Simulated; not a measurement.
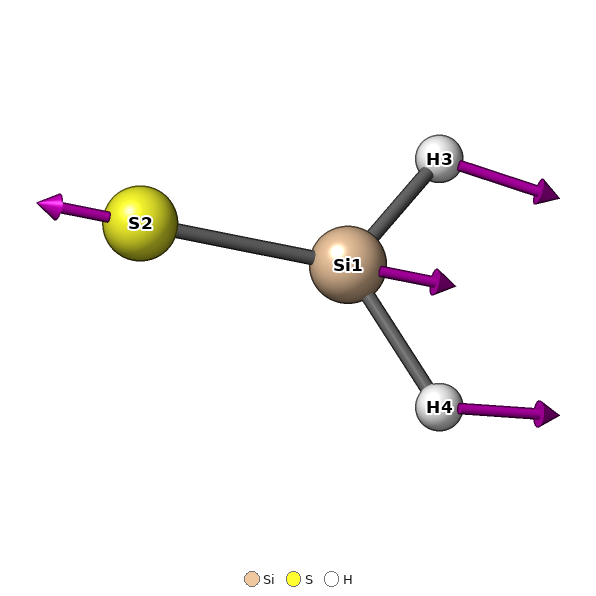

The arrows show one normal mode. Harmonic vibrations computed with RKS PBE0-D4/def2-TZVP at a stationary point of the same level.

Question: What kind of motion is it?

Answer: Mostly S–Si stretching.

Question: At what wavenumber does it lie?

Answer: 739 cm⁻¹; it is mode 3 of 6 counted from the lowest.

Timing: the PBE0-D4/def2-TZVP vibrational analysis behind this (4 atoms in its input) took 5 s of wall time on 4 threads (processor not recorded). The program was a development build.
